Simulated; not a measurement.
**1T-VO2 monolayer in a perpendicular field**

Aim: how the 1T-VO2 monolayer screens a field along its normal, and what the field does to its bands. A positive field points along +c.

Program: an electronic-structure code. Level of theory: plane-wave DFT, PBE-D3(BJ), built-in PAW (set soft_1); PAW set soft_1. Results are calculated unless marked as measured.

### Step 1. The starting structure

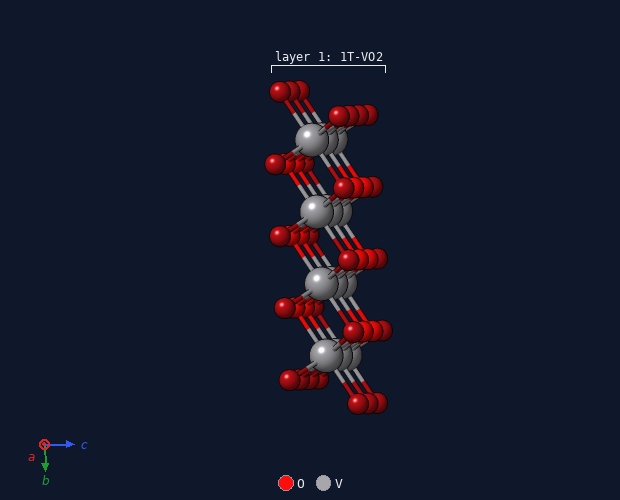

Start, viewed from the side, with the c axis across the page; oxygen red, vanadium grey. 2×3×1 cells are drawn. Some periodic images of atoms are drawn too.

The cell holds 3 atoms: 2 O and 1 V. Cell: a = 2.965 Å, b = 2.965 Å, c = 35.582 Å, α = 90.0°, β = 90.0°, γ = 120.0°. Vacuum lies along c.

### Step 2. Relaxing the slab

The starting cell is a guess, so the in-plane lattice and the atoms are relaxed first, with the slab cut off from its images along the normal.

input.yaml reads:

```yaml
crystal:
  lattice:
    - [2.964731, 0.0, 0.0]
    - [-1.4823655, 2.5675323614, 0.0]
    - [0.0, 0.0, 35.5815541778]
  atoms:
    - { symbol: O, position: [0.6666666667, 0.3333333333, 0.4679390877] }
    - { symbol: V, position: [0.0, 0.0, 0.5], spin: 1.0 }
    - { symbol: O, position: [0.3333333333, 0.6666666667, 0.5320609123] }
  periodic: [true, true, false]
magnetization:
  spin_polarized: true
kpoints:
  mp_grid: { grid: [12, 12, 1] }
hamiltonian:
  xc: pbe
  dispersion: d3bj
  pseudopotentials: { kind: paw, paw: { folder: soft_1 } }
scf:
  occupations: { method: fermi_dirac, width: 0.05 }
  convergence: { dr2_threshold: 1.0e-09 }
relax:
  f_tol: 0.004
  max_steps: 90
  cell: {}
output:
  write_potential: true
  write_density: true
  volumetric_format: npy
```

Run with:

```bash
$ dft run input.yaml --threads 2 --pin off --max-ram 3072MiB --backend cpu --events-out ev --progress --plain --runs-dir out
```

Numbers of over 12 decimals in the logs are rounded to 6 here.

What it wrote:

```text
Warning: relax.cell: scf.convergence.dr2_threshold = 1e-9 eV is looser than the 1.98890755787e-10 eV advised for a relaxation that steers and ends on the stress (1e-10 eV for each atom of the cell: 3, times the square of relax.cell.stress_2d_tol = 0.05 N/m over 12.3 Å (the atoms' height at the walk's start and 5 Å past either face), 4.071e-2 GPa, over a crystal's default 0.05). What an SCF threshold leaves in a stress goes as its square root, and in the free energy as the threshold itself, and one threshold admits the most on a small cell: [figures from the program's tests cut] Set scf.convergence.dr2_threshold to 1.98890755787e-10 eV or tighter. [rest of the remark cut]
Engine: dft, x86_64-unknown-linux-gnu
Pseudopotentials: kind: paw
Pseudopotential: O, paw, valence charge 6, recommended cutoff 420 eV (normal), soft_1/O.paw
Pseudopotential: V, paw, valence charge 13, recommended cutoff 420 eV (normal), soft_1/V.paw
Functional definition: PBE
  parameter kappa = 0.804
  parameter beta = 0.066725
  exchange = pbe_x(kappa = kappa, mu = beta*pi^2/3)
  correlation = pbe_c(beta = beta)
Crystal: 3 atoms, lattice volume = 270.848 Å³
Basis set: ecut = 420 eV, 5183 PW (Γ), exchange–correlation on 40×40×480 points (8 copies of the dense FFT grid, shifted against one another)
Bands: 17, of which v1, the nominal top of the filled ones, is band 13 counted from 1 (12 counted from 0)
Symmetry: 12 space group operations
Space group: P-3m1 (ITA 164), of the structure as read, at distance tolerance 6.5e-5 Å
Magnetic group: BNS 164.85 (UNI 1315), of the structure as read, at distance tolerance 6.5e-5 Å
k-points: 19 of 144
Non-local potential: O, projectors of the file, l = 0: 2, l = 1: 2, l = 2: 1
Non-local potential: V, projectors of the file, l = 0: 3, l = 1: 2, l = 2: 3, l = 3: 1
PAW form: soft (Blöchl's): semilocal exchange-correlation on the pseudo side does not see the compensation charge
PAW one-centre angular grid: O, 110 points (default); XC on 64 Gauss nodes
PAW one-centre angular grid: V, 590 points (default); XC on 64 Gauss nodes
Initial density: superposition of atomic densities (neutral atoms: chi_scale 0, normalization atom)
Starting moments: Σ|m| = 1 μB on 1 of 3 sites
Initial wavefunctions: pseudopotential atomic-orbital guess
Functional: x = pbe(κ = 0.804, μ = 0.219515), c = pbe(β = 0.066725)
SCF iter   1: F=—  HF=-4052.199927 eV  |F-HF|=—  |Δ(HF+E_count)|=         —  Δρ=3.58e-2 (↑3.58e-2 ↓3.38e-2)  dr2=1.51e1  dr2_m=3.14e-2  M=0.958 μB ∫|m|=0.973 μB  β_m=0.30  ethr=3.10e-3  ⟨swp⟩=11.8  Hψ=5089  notcnv=0
Mixer restart at iter 1: flushing history
preconditioner: auto → LDOS  [metal: Δε(μ)=0.074 eV  Ē_g=10.530 eV  σ=0.050 eV  W_gap=0.35  n_scr=20 (ndim 8)  ℏωp=9.3 eV  f_vac=0.835  D(μ)=1.51/eV (n_scr^D=10)]
spin=Collinear: LDOS preconditioning applied to the charge; magnetization (m = ρ↑ − ρ↓) channel mixes plain (no charge-response kernel on spin).
SCF iter   2: F=—  HF=-4049.709614 eV  |F-HF|=—  |Δ(HF+E_count)|=    2.49e0  Δρ=1.86e-2 (↑1.78e-2 ↓1.86e-2)  dr2=4.49e0  dr2_m=1.59e-2  M=0.987 μB ∫|m|=1.014 μB  β_m=0.46  ethr=3.10e-3  ⟨swp⟩=3.9  Hψ=1946  notcnv=0
SCF iter   3: F=—  HF=-4048.689387 eV  |F-HF|=—  |Δ(HF+E_count)|=    1.02e0  Δρ=4.57e-3 (↑4.57e-3 ↓4.02e-3)  dr2=4.59e-2  dr2_m=1.04e-2  M=0.999 μB ∫|m|=1.077 μB  β_m=0.58  ethr=3.10e-3  ⟨swp⟩=3.8  Hψ=1829  notcnv=0
SCF iter   4: F=—  HF=-4048.717785 eV  |F-HF|=—  |Δ(HF+E_count)|=         —  Δρ=2.27e-3 (↑9.78e-4 ↓2.27e-3)  dr2=1.79e-2  dr2_m=3.18e-3  M=1.000 μB ∫|m|=1.119 μB  β_m=0.58  ethr=1.84e-4  ⟨swp⟩=3.4  Hψ=1965  notcnv=0
SCF iter   5: F=—  HF=-4048.716770 eV  |F-HF|=—  |Δ(HF+E_count)|=   1.02e-3  Δρ=8.37e-4 (↑5.46e-4 ↓8.37e-4)  dr2=6.13e-4  dr2_m=1.02e-3  M=1.000 μB ∫|m|=1.139 μB  β_m=0.79  ethr=7.17e-5  ⟨swp⟩=2.4  Hψ=959  notcnv=0
SCF iter   6: F=—  HF=-4048.717489 eV  |F-HF|=—  |Δ(HF+E_count)|=   7.19e-4  Δρ=2.88e-4 (↑2.88e-4 ↓1.87e-4)  dr2=3.67e-4  dr2_m=5.27e-5  M=1.000 μB ∫|m|=1.159 μB  β_m=0.78  ethr=2.45e-6  ⟨swp⟩=3.1  Hψ=1437  notcnv=0
SCF iter   7: F=—  HF=-4048.717407 eV  |F-HF|=—  |Δ(HF+E_count)|=   8.15e-5  Δρ=4.96e-5 (↑4.96e-5 ↓3.35e-5)  dr2=6.39e-6  dr2_m=2.97e-6  M=1.000 μB ∫|m|=1.162 μB  β_m=0.78  ethr=1.47e-6  ⟨swp⟩=3.1  Hψ=1351  notcnv=0
SCF iter   8: F=—  HF=-4048.717384 eV  |F-HF|=—  |Δ(HF+E_count)|=   2.32e-5  Δρ=2.05e-5 (↑2.05e-5 ↓1.88e-5)  dr2=4.90e-7  dr2_m=7.56e-7  M=1.000 μB ∫|m|=1.163 μB  β_m=0.81  ethr=2.55e-8  ⟨swp⟩=4.2  Hψ=1636  notcnv=0
SCF iter   9: F=—  HF=-4048.717385 eV  |F-HF|=—  |Δ(HF+E_count)|=   7.74e-7  Δρ=5.37e-6 (↑5.37e-6 ↓4.85e-6)  dr2=1.50e-7  dr2_m=1.92e-8  M=1.000 μB ∫|m|=1.164 μB  β_m=0.79  ethr=1.96e-9  ⟨swp⟩=2.8  Hψ=1312  notcnv=0
SCF iter  10: F=—  HF=-4048.717385 eV  |F-HF|=—  |Δ(HF+E_count)|=   7.59e-8  Δρ=1.38e-6 (↑1.38e-6 ↓7.35e-7)  dr2=2.78e-9  dr2_m=1.66e-9  M=1.000 μB ∫|m|=1.164 μB  β_m=0.90  ethr=6.01e-10  ⟨swp⟩=3.7  Hψ=1476  notcnv=0
SCF iter  11: F=—  HF=-4048.717385 eV  |F-HF|=—  |Δ(HF+E_count)|=   3.12e-8  Δρ=2.65e-7 (↑2.21e-7 ↓2.65e-7)  dr2=2.67e-10  dr2_m=6.93e-11  M=1.000 μB ∫|m|=1.164 μB  β_m=0.95  ethr=1.11e-11  ⟨swp⟩=3.4  Hψ=1514  notcnv=0
SCF iter  12: F=-4048.717385 eV  HF=-4048.717385 eV  |F-HF|=3.46e-11  |Δ(HF+E_count)|=  4.19e-10  Δρ=1.55e-7 (↑1.55e-7 ↓8.52e-8)  dr2=1.19e-10  dr2_m=5.30e-12  M=1.000 μB ∫|m|=1.164 μB  ethr=1.07e-12  ⟨swp⟩=7.5  Hψ=4563  notcnv=0
SCF 1 converged in 12 iterations: F = -4048.717385 eV  dr2 = 1.19e-10
  greatest PAW one-centre occupation: 1.000 electrons in one spin orbital (limit 2), on the V atom at site 1 (counted from 0), in its partial waves of l = 0
relax step   1: F+E_penalty+E_count = -4048.71738491 eV  Δ(F+E_penalty+E_count) = +0.000e0 eV  max|allowed force component| = 2.812e0 eV/Å  Δτ_max = 0.0000 Å  P = -12.255 N/m  Ω = 270.848 Å³  fix = [c, alpha, beta]  reactions: c -0.000 N/m  (12 SCF iters, accepted)
Crystal: 3 atoms, lattice volume = 266.138 Å³
Basis set: ecut = 420 eV, 5135 PW (Γ), exchange–correlation on 40×40×480 points (8 copies of the dense FFT grid, shifted against one another)
Initial density: handed on by an earlier stage of this run
Starting moments: Σ|m| = 1 μB on 1 of 3 sites; this step starts from the density that it was given
Initial wavefunctions: those handed on with the density
iter 1 solved again at ethr=1.18e-3 eV; its pass at ethr=3.10e-3 eV (dr2=2.94e-1 eV) is discarded
SCF iter   1: F=—  HF=-4049.367568 eV  |F-HF|=—  |Δ(HF+E_count)|=         —  Δρ=6.83e-3 (↑6.83e-3 ↓5.83e-3)  dr2=2.99e-1  dr2_m=3.39e-3  M=1.000 μB ∫|m|=1.116 μB  β_m=0.30  ethr=1.18e-3  ⟨swp⟩=2.0  Hψ=4823  notcnv=0
[...]
SCF iter   9: F=—  HF=-4049.347988 eV  |F-HF|=—  |Δ(HF+E_count)|=   4.46e-8  Δρ=7.29e-7 (↑7.29e-7 ↓5.06e-7)  dr2=1.02e-9  dr2_m=4.61e-10  M=1.000 μB ∫|m|=1.093 μB  β_m=0.92  ethr=3.70e-10  ⟨swp⟩=3.2  Hψ=1237  notcnv=0
SCF iter  10: F=-4049.347988 eV  HF=-4049.347988 eV  |F-HF|=2.72e-10  |Δ(HF+E_count)|=   1.07e-8  Δρ=1.07e-7 (↑6.88e-8 ↓1.07e-7)  dr2=4.48e-11  dr2_m=6.76e-12  M=1.000 μB ∫|m|=1.093 μB  ethr=4.00e-12  ⟨swp⟩=8.3  Hψ=4987  notcnv=0
SCF 3 converged in 10 iterations: F = -4049.347988 eV  dr2 = 4.48e-11
relax step   3: F+E_penalty+E_count = -4049.34798754 eV  Δ(F+E_penalty+E_count) = -7.183e-2 eV  max|allowed force component| = 3.442e-1 eV/Å  Δτ_max = 0.0288 Å  P = +0.943 N/m  Ω = 254.836 Å³  energy of the carried Pulay correction = +7.053e-3 eV  fix = [c, alpha, beta]  reactions: c +0.000 N/m  (10 SCF iters, accepted)
[...]
relax step   4: F+E_penalty+E_count = -4049.35403030 eV  Δ(F+E_penalty+E_count) = -6.043e-3 eV  max|allowed force component| = 1.888e-2 eV/Å  Δτ_max = 0.0166 Å  P = -0.240 N/m  Ω = 254.992 Å³  energy of the carried Pulay correction = +6.983e-3 eV  fix = [c, alpha, beta]  reactions: c -0.000 N/m  (9 SCF iters, accepted)
[...]
relax step   5: F+E_penalty+E_count = -4049.35464619 eV  Δ(F+E_penalty+E_count) = -6.159e-4 eV  max|allowed force component| = 1.374e-3 eV/Å  Δτ_max = 0.0034 Å  P = -0.045 N/m  Ω = 254.203 Å³  energy of the carried Pulay correction = +7.341e-3 eV  fix = [c, alpha, beta]  reactions: c -0.000 N/m  (8 SCF iters, accepted)
[...]
relax step   6: F+E_penalty+E_count = -4049.34906413 eV  Δ(F+E_penalty+E_count) = +5.582e-3 eV  max|allowed force component| = 5.134e-4 eV/Å  Δτ_max = 0.0000 Å  P = -0.172 N/m  Ω = 254.203 Å³  fix = [c, alpha, beta]  reactions: c -0.000 N/m  stress off target by 1.72e-1 N/m on what of the cell is left free  SCF on the basis re-selected at this cell (its energy is not comparable with the rows above)  (6 SCF iters)
[...]
relax step   7: F+E_penalty+E_count = -4049.34938979 eV  Δ(F+E_penalty+E_count) = -3.257e-4 eV  max|allowed force component| = 5.073e-4 eV/Å  Δτ_max = 0.0015 Å  P = +0.001 N/m  Ω = 253.695 Å³  energy of the carried Pulay correction = +2.509e-4 eV  fix = [c, alpha, beta]  reactions: c +0.000 N/m  (8 SCF iters, accepted)
iter 1 solved again at ethr=7.25e-8 eV; its pass at ethr=3.10e-3 eV (dr2=1.81e-5 eV) is discarded
SCF iter   1: F=—  HF=-4049.349113 eV  |F-HF|=—  |Δ(HF+E_count)|=         —  Δρ=2.92e-6 (↑2.92e-6 ↓2.84e-6)  dr2=2.56e-8  dr2_m=8.61e-11  M=1.000 μB ∫|m|=1.089 μB  β_m=0.65  ethr=7.25e-8  ⟨swp⟩=6.9  Hψ=8347  notcnv=0
preconditioner: auto → LDOS  [metal: Δε(μ)=0.016 eV  Ē_g=9.822 eV  σ=0.050 eV  W_gap=0.08  n_scr=18 (ndim 8)  ℏωp=9.6 eV  f_vac=0.855  D(μ)=1.65/eV (n_scr^D=12)]
spin=Collinear: LDOS preconditioning applied to the charge; magnetization (m = ρ↑ − ρ↓) channel mixes plain (no charge-response kernel on spin).
SCF iter   2: F=—  HF=-4049.349146 eV  |F-HF|=—  |Δ(HF+E_count)|=   3.35e-5  Δρ=1.18e-6 (↑1.18e-6 ↓1.15e-6)  dr2=6.84e-9  dr2_m=5.48e-12  M=1.000 μB ∫|m|=1.089 μB  β_m=0.56  ethr=1.02e-10  ⟨swp⟩=4.0  Hψ=1700  notcnv=0
SCF iter   3: F=—  HF=-4049.349146 eV  |F-HF|=—  |Δ(HF+E_count)|=   1.10e-8  Δρ=3.07e-7 (↑2.77e-7 ↓3.07e-7)  dr2=3.18e-10  dr2_m=6.23e-12  M=1.000 μB ∫|m|=1.089 μB  β_m=0.60  ethr=2.74e-11  ⟨swp⟩=2.3  Hψ=949  notcnv=0
SCF iter   4: F=-4049.349146 eV  HF=-4049.349146 eV  |F-HF|=1.35e-8  |Δ(HF+E_count)|=   3.00e-8  Δρ=1.03e-7 (↑1.03e-7 ↓8.75e-8)  dr2=2.79e-11  dr2_m=2.61e-12  M=1.000 μB ∫|m|=1.089 μB  ethr=1.27e-12  ⟨swp⟩=11.5  Hψ=5374  notcnv=0
SCF 8 converged in 4 iterations: F = -4049.349146 eV  dr2 = 2.79e-11
relax step   8: F+E_penalty+E_count = -4049.34914647 eV  Δ(F+E_penalty+E_count) = +2.433e-4 eV  max|allowed force component| = 4.880e-4 eV/Å  Δτ_max = 0.0000 Å  P = -0.003 N/m  Ω = 253.695 Å³  fix = [c, alpha, beta]  reactions: c -0.000 N/m  stress off target by 3.33e-3 N/m on what of the cell is left free  SCF on the basis re-selected at this cell (its energy is not comparable with the rows above)  (4 SCF iters)
basis re-selected at this cell: Δ(F+E_penalty+E_count) = +2.433e-4 eV, ΔP = -0.005 N/m vs the last step (what re-selecting the basis moved, of the pressure what is left beyond the Pulay correction that the steps carried, after the strain that the cell walked since its last selection, with what the two solves' SCF thresholds leave and, on support functions, any second-order correction that the steps lacked; it is no m [...]
WARN: The output density's exchange-correlation potential varies sharply where the density is thin. Do not read a vacuum level from v_tot or v_xc, or from such a field of the output density. On a cell that repeats whose density bears no net charge and no dipole along the vacuum's axis use v_es (v_loc + v_h of the components); under efield.dipole_correction with no amplitude use v_es + v_field, which holds any externa [...]
SCF converged after 4 iterations
Magnetization: 1.0000 μB (13.0000 up, 12.0000 down)
Absolute magnetization: 1.0909 μB (∫|ρ↑−ρ↓|, with the PAW one-centre terms)
Spin contamination: 0.0116 ħ² per cell (⟨S²⟩ above its minimum at these occupations)
Per-site moments (μB) at R_I (Å): [(-0.010229, 0.798810), (0.780050, 0.798810), (-0.010229, 0.798810)]
Free energy (F): -4049.349146 eV
Harris-Foulkes:  -4049.349146 eV  (|F-HF|=1.35e-8)
Internal energy: -4049.335454 eV  (E = F + TS)
E sigma→0 (E₀):  -4049.342300 eV
Entropy (-TS):   -0.013692 eV (-4.564 meV/atom)
Fermi energy:    -6.523310 eV
--- Per-component energies (eV) ---
  E_band       = -660.572889
  E_kinetic    = 630.593015
  E_local      = -64780.850120  (includes V_loc(G=0)·N_el)
  E_nonlocal   = 181.731070
  E_hartree    = 31964.906075
  E_xc         = -258.000280
  E_vxc        = -327.893097  (∫ρ·V_xc dr)
  E_paw        = -1447.775278  (= ΣΔE_a)
  E_vpaw       = -293.968496  (= ΣTr[D̂ρ^β])
  E_aug_tail   = 0.002874  (compensation charges beyond the density's cutoff)
  E_ewald      = 29660.459794
  E_disp       = -0.402603  (pairwise vdW)
  E_smearing   = -0.013692  (= −TS)
  E_closure    = -0.000000  (closes the sum)
  Σ components = -4049.349146   (vs F -4049.349146, Δ=0.00e0)
--- Forces (eV/Å), atoms counted from 1 ---
  atom   1  O      0.00000000     0.00000000     0.00048802
  atom   2  V      0.00000000     0.00000000     0.00000000
  atom   3  O     -0.00000000    -0.00000000    -0.00048802
  max |Σ_I F_I| component: 0.00e0 eV/Å
--- 2D stress c σ (N/m, compression-positive) ---
       -0.003331       0.000000      -0.000000
        0.000000      -0.003331      -0.000000
       -0.000000      -0.000000      -0.000000
  P = ½ c Tr σ = -0.0033 N/m
--- Band table (eV; the first three rows and the last of 38) ---
  k-point 0 ↑: bands = [... 9 lower, -9.3810, -8.7704, -8.7704, -7.2173, -7.2173, -5.4353, -2.7141, -2.7141]
  k-point 1 ↑: bands = [... 9 lower, -9.3073, -9.1564, -9.0209, -7.0471, -6.9741, -5.4424, -2.9282, -2.7517]
  k-point 2 ↑: bands = [... 9 lower, -10.2332, -9.4720, -8.8870, -6.8423, -6.5551, -5.4802, -3.3442, -2.8295]
  k-point 18 ↓: bands = [... 9 lower, -10.3419, -10.3419, -10.0040, -5.5315, -4.9329, -4.9329, -2.6370, -2.6370]
  the weakly bound empty levels are not read free of the cell's end (no_gap_told)
--- Relaxed structure (6 steps of the walk, 6 accepted, 2 SCFs on fresh bases) ---
  F+E_penalty+E_count = -4049.34914647 eV   max|allowed force component| = 4.880e-4 eV/Å   (the final SCF, on the basis selected at the relaxed cell)
  cell:  # Å, volume = 253.6948 Å³
    - [2.869314, 0, 0]
    - [-1.434657, 2.484899, 0]
    - [0, 0, 35.5815541778]
  atoms:
    - { symbol: O, position: [0.666667, 0.333333, 0.471815] }
    - { symbol: V, position: [0, 0, 0.5] }
    - { symbol: O, position: [0.333333, 0.666667, 0.528185] }
```

The job ended after 41 s (2 threads of Intel Xeon Platinum 8375C at 2.90GHz (Ice Lake), shared host; peak memory 0.72 GiB; 80 s of CPU time).

Relaxation path:

```
step  energy less that of the first step (eV)  largest force component (eV/Å)  volume (Å³)
   1                                   0.0000                          2.8117       270.85
   2                                  -0.5588                          0.7515       266.14
   3                                  -0.6306                          0.3442       254.84
   4                                  -0.6366                          0.0189       254.99
   5                                  -0.6373                          0.0014       254.20
  6*                                  -0.6317                          0.0005       254.20
   7                                  -0.6320                          0.0005       253.69
  8*                                  -0.6318                          0.0005       253.69
```

Relaxation steps marked * repeat the geometry before them on a plane-wave basis chosen anew for their cell, so energy and pressure can jump there.

The run keeps the 12 symmetry operations that it works with, so distortions that break them were not tested.

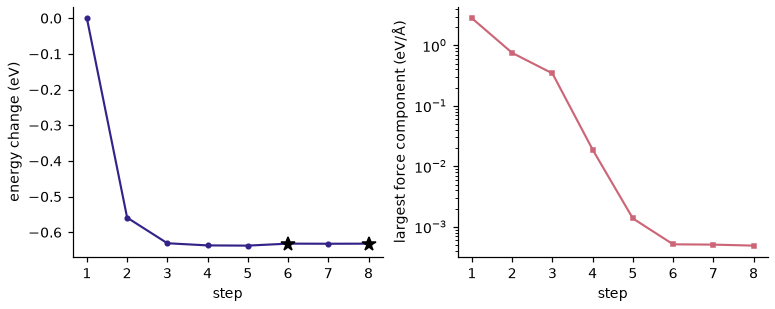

Energy and largest force along the relaxation. Stars mark steps on a basis chosen anew.

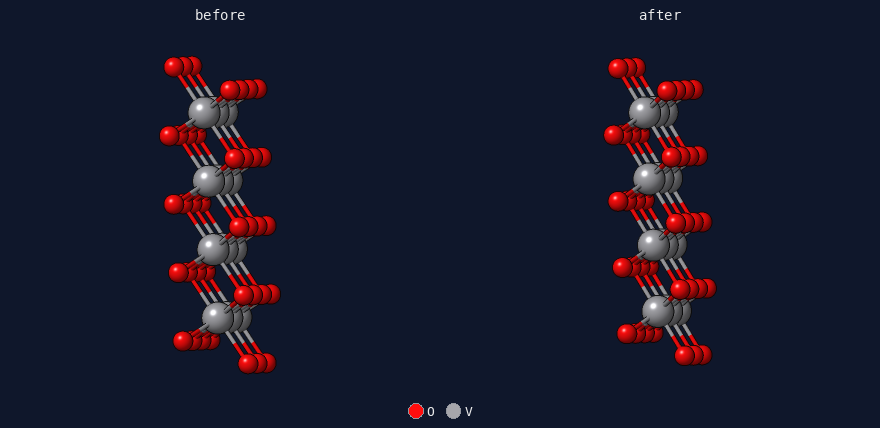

The structure before and after the relaxation, drawn at the same scale.

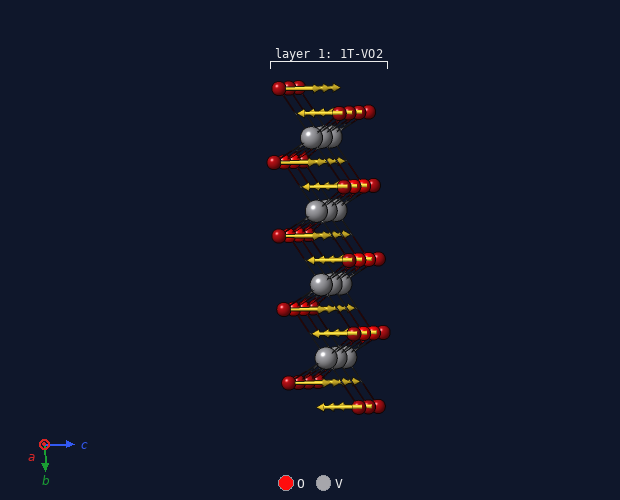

Displacements in the relaxation, exaggerated, measured against the changing cell; the longest in the cell stands for 0.14 Å. 2×3×1 cells are drawn. Some periodic images of atoms are drawn too.

```
cell as run  before  after  change
      a (Å)   2.965  2.869  -3.2 %
      b (Å)   2.965  2.869  -3.2 %
```

The atoms that moved most (Å, along periodic axes as changes of fractional coordinates times the final cell, across vacuum about the mean position):

```
atom     dx     dy      dz  length
  O3  0.000  0.000  -0.138   0.138
  O1  0.000  0.000   0.138   0.138
```

The relaxed structure:

```xyz
3
Lattice="2.8693 0.0000 0.0000 -1.4347 2.4849 0.0000 0.0000 0.0000 35.5816" Properties=species:S:1:pos:R:3
O     1.4347    0.8283   16.7879
V     0.0000    0.0000   17.7908
O     0.0000    1.6566   18.7936
```

This step gave:

```yaml
energy_at_zero_smearing: -4049.3423 eV
total_moment: 1.0000 μB
site_moments: -0.01023, 0.7800, -0.01023 μB
```

Site moment by atom:

```
atom  site moment (μB)
  O1            -0.010
  V2             0.780
  O3            -0.010
```

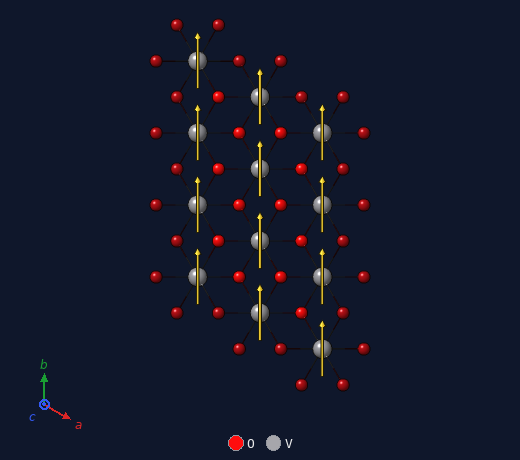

Site moment as arrows, the longest 0.780 μB. Up and down stand for the sign. Arrows give size and sign along the axis of quantisation, drawn up and down the page. 2×3×1 cells are drawn. Some periodic images of atoms are drawn too.

The lattice constant a goes from 2.965 to 2.869 Å.

[end of part 1 of 2]

[Logs are printed without paths, hosts, clocks, repeated set-up lines and the standing remarks that a program may print on its own settings, such as how far it seeks lower states.]

[Hosts, paths, dates, database ids (printed as entryN), source tags and the programs' standing remarks are cut or masked in the printed files.]

[Maps of the electrostatic potential energy from the program leave out the sawtooth potential of an applied field or a dipole correction, so their vacuum need not be flat; planar profiles and work functions include it.]
